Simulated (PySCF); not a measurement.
# Excited-state calculation, with input and output: B$_{2}$N$_{2}$H$_{7}$F

B$_{2}$N$_{2}$H$_{7}$F, SMILES F[BH-]1[NH2+][BH2-][NH2+]1, computed with TDDFT PBE0/def2-SVPD, vertical, gas phase, core orbitals frozen in the response (PySCF 2.14.0).

The geometry comes from this level: GFN2-xTB.

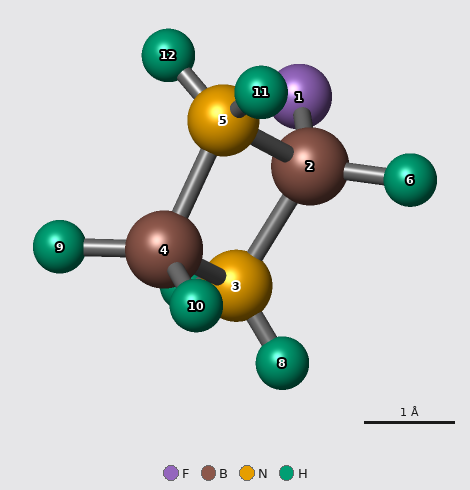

Figure 1. The structure (ball-and-stick view, seen at a tilt; atoms are numbered from 1 in the order of the input). Bond lengths as drawn: B–F 1.38 Å, B–H 1.18 Å, B–N 1.58 to 1.59 Å and H–N 1.01 Å.

**Key numbers**

```json
{"quantity": "outcome", "value": "converged"}
{"quantity": "total energy", "value": "−262.941282 hartree"}
{"quantity": "HOMO", "value": "−8.16 eV"}
{"quantity": "LUMO", "value": "0.26 eV"}
{"quantity": "dipole moment", "value": "0.86 D"}
{"quantity": "mean polarisability", "value": "46.34 a.u."}
{"quantity": "lowest singlet excitation", "value": "7.29 eV"}
{"quantity": "hardware", "value": "1 CPU thread, shared host"}
{"quantity": "wall time", "value": "17 s"}
{"quantity": "peak memory", "value": "0.67 GiB"}
```

**Input file**
```
{"job": {"kind": "uv", "xc": "PBE0", "basis": "def2-SVPD", "nstates": 6, "ntriplets": 2}, "charge": 0, "multiplicity": 1}
F      1.866486     0.017796    -1.086883
B      1.076215    -0.131355     0.033350
N     -0.142000    -1.094552    -0.276027
B     -1.115291     0.097041     0.142831
N      0.111746     1.113942     0.196820
H      1.692152    -0.410566     1.006125
H     -0.191499    -1.332976    -1.259429
H     -0.203594    -1.948444     0.262232
H     -1.900450     0.368129    -0.702014
H     -1.565014    -0.082206     1.223046
H      0.211366     1.668367     1.036673
H      0.161083     1.734137    -0.602751
```

The first line tells a small driver script what to run in PySCF; the rest is the geometry in Å.

Launched with:
```bash
OMP_NUM_THREADS=1 python <driver script> task.json out
```

**What the program printed**
```
coarse grid: 9728 points
cycle   1  E = -262.8576114222  dE =  4.493e-01  |g| = 5.345e-01  |ddm| = 4.784e+00
cycle   2  E = -262.8325592876  dE =  2.505e-02  |g| = 7.123e-01  |ddm| = 1.616e+00
cycle   3  E = -262.9193981895  dE = -8.684e-02  |g| = 6.649e-02  |ddm| = 6.931e-01
cycle   4  E = -262.9201760106  dE = -7.778e-04  |g| = 2.779e-02  |ddm| = 1.462e-01
cycle   5  E = -262.9203433777  dE = -1.674e-04  |g| = 6.970e-03  |ddm| = 4.522e-02
cycle   6  E = -262.9203533696  dE = -9.992e-06  |g| = 2.076e-03  |ddm| = 1.358e-02
final grid: 93608 points
cycle   7  E = -262.9412634477  dE = -4.078e-05  |g| = 9.305e-03  |ddm| = 1.424e-01
cycle   8  E = -262.9412502609  dE =  1.319e-05  |g| = 1.225e-02  |ddm| = 2.184e-02
cycle   9  E = -262.9412823186  dE = -3.206e-05  |g| = 5.614e-04  |ddm| = 1.154e-02
cycle  10  E = -262.9412823706  dE = -5.197e-08  |g| = 2.358e-04  |ddm| = 1.011e-03
cycle  11  E = -262.9412823791  dE = -8.463e-09  |g| = 5.607e-05  |ddm| = 2.998e-04
cycle  12  E = -262.9412823797  dE = -6.480e-10  |g| = 1.236e-05  |ddm| = 1.260e-04
```

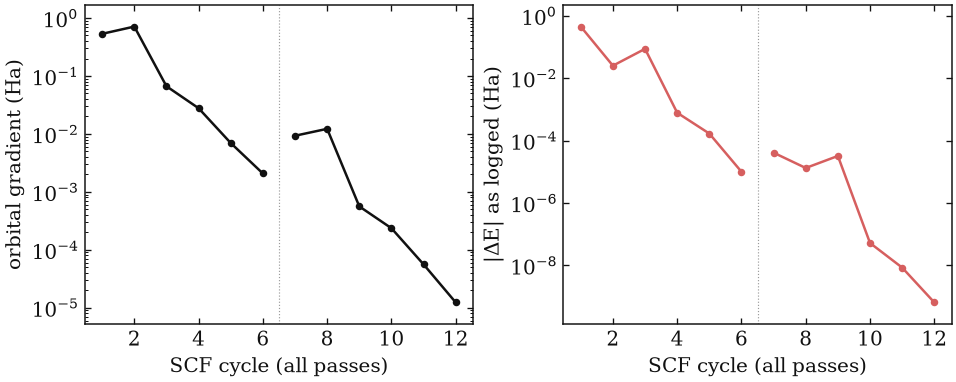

Figure 2. Convergence of the self-consistent field: orbital gradient and size of the energy change against the SCF cycle. The dotted line marks the change from a coarse to the final integration grid. The first 6 cycles use a coarse grid, the final grid takes over at cycle 7, and the field converges after 12 cycles in all.

```
converged SCF energy = -262.9412823797

Static polarisability (au): isotropic 46.341, principal 44.525 45.412 49.086

Singlet excitations
state   eV       nm        f      main configurations
  1   7.2918    170.0   0.00628   H->L 0.99
  2   7.6808    161.4   0.00011   H->L+1 0.99
  3   7.7662    159.6   0.01518   H-1->L 0.96
  4   8.1818    151.5   0.00596   H->L+2 0.85, H->L+3 0.10
  5   8.2155    150.9   0.00000   H-1->L+1 0.98
  6   8.5358    145.3   0.00956   H->L+3 0.88, H->L+2 0.10

Triplet excitations (Tamm-Dancoff, eV): 7.0809 7.5037
```

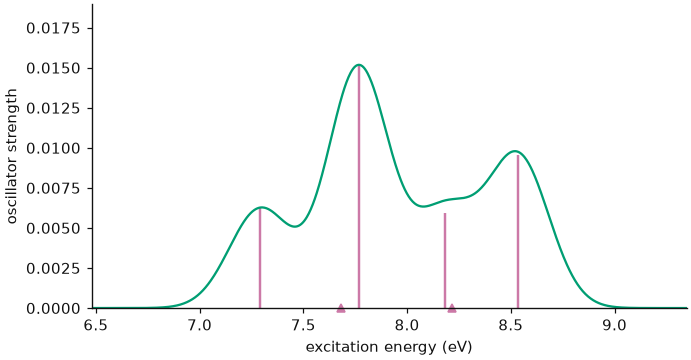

Figure 3. Computed excitations as sticks (degenerate states added up, dark ones marked on the axis), with a Gaussian envelope of 0.35 eV full width at half maximum, scaled to the tallest. Of the 6 states the lowest lies at 7.29 eV (f = 0.006); the strongest line is at 7.77 eV, or 160 nm (f = 0.015).

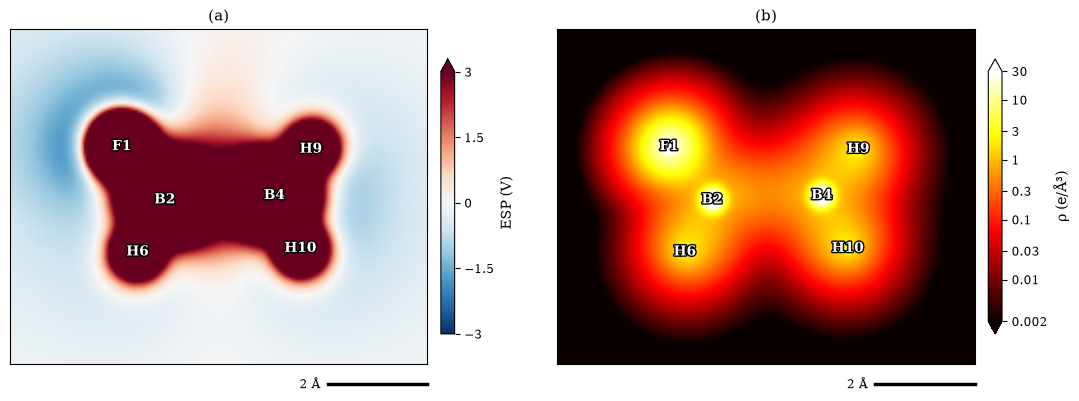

Figure 4. (a) molecular electrostatic potential; (b) total electron density on the plane of atoms F1, B2 and H6. The section cuts through F, B and H sites. B–H (1.18 Å): ρ at the midpoint is about 1.2 e/Å³.

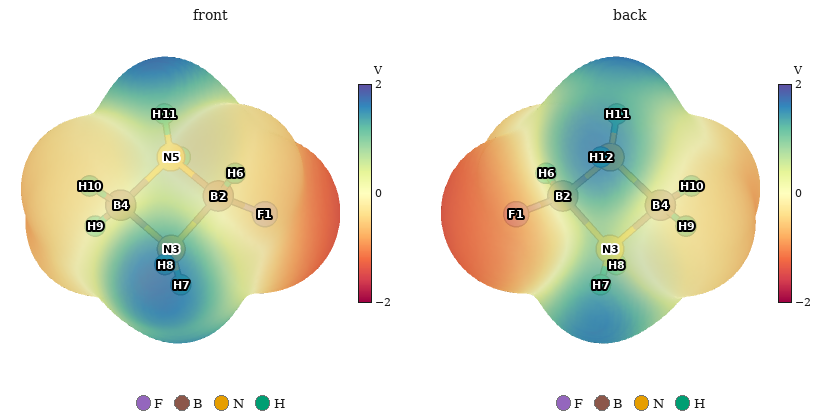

Figure 5. The molecular electrostatic potential painted on the density surface at 0.001 e/bohr³, seen at a tilt and from behind; the colour scale runs from red (negative) to blue (positive). A positive charge is drawn to the negative regions and a negative charge to the positive ones.

Hardware used: one thread of Arm Neoverse V1. The machine was shared with other jobs.
